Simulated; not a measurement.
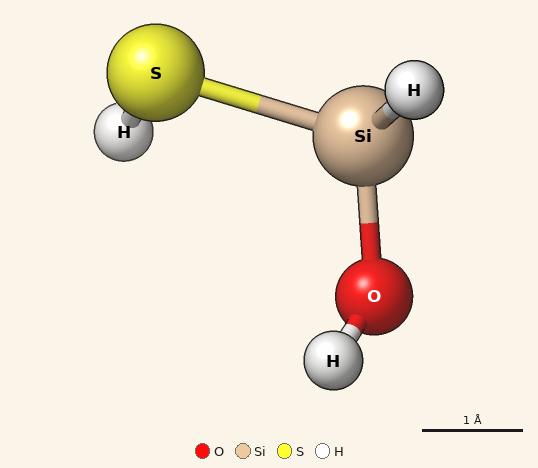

Starting geometry of the run.

Input file:

```yaml
crystal:
  periodic: [false, false, false]
  atoms:
    - {symbol: O, position_ang: [-1.165320, -0.317830, -0.752300]}
    - {symbol: Si, position_ang: [-0.097350, 0.785270, -0.242710]}
    - {symbol: S, position_ang: [1.175180, -0.039480, 1.310260]}
    - {symbol: H, position_ang: [-0.928080, -1.170550, -1.121840]}
    - {symbol: H, position_ang: [0.825830, 1.206510, -1.282310]}
    - {symbol: H, position_ang: [0.189750, -0.463920, 2.088910]}
basis:
  gaussian: {orbitals: def2-TZVP}
magnetization: {spin_polarized: true, initial_magnetization: 1}
hamiltonian: {xc: pbe0, dispersion: d4}
relax: {f_tol: 0.005, max_steps: 200}
```

Command:

```sh
dft run in.yaml --threads 2 --pin off --events-out ev --progress --plain --max-ram 4352MiB
```

Result (its end):

```
mean field -20801.81880756 eV, -764.4527411987 hartree, gradient 8.0e-5 eV, S^2 0.752729; 1 other end points of the search recorded, 0 dependent functions left out
the calculation of the forces begins
reference -20801.81883400 eV, -764.4527421703 hartree; 21, 20 occupied and 102, 103 virtual orbitals, 822 factors
Total energy: -20801.92068318 eV, -764.4564850585 hartree
Atom 0 at    -0.850170    -0.428609    -1.211764 Å, force     0.000280     0.000860     0.000597 eV/Å
Atom 1 at    -0.102667     0.666582    -0.232914 Å, force    -0.000056    -0.000801    -0.000907 eV/Å
Atom 2 at     1.218252    -0.172978     1.229096 Å, force    -0.000447     0.000072     0.000485 eV/Å
Atom 3 at    -1.285284    -1.175026    -0.795084 Å, force    -0.000165    -0.000260    -0.000079 eV/Å
Atom 4 at     0.750671     1.465448    -1.151250 Å, force    -0.000093    -0.000007     0.000306 eV/Å
Atom 5 at     0.269208    -0.355416     2.161926 Å, force     0.000481     0.000135    -0.000403 eV/Å
Dipole moment:    -0.292773    -0.161889     0.207948 e Å
```

Timing: the PBE0-D4/def2-TZVP relaxation behind this (6 atoms in its input) took 1.7 min of wall time on 2 threads of Arm Neoverse V1. The host was shared, so the time is rough. The program was a development build.
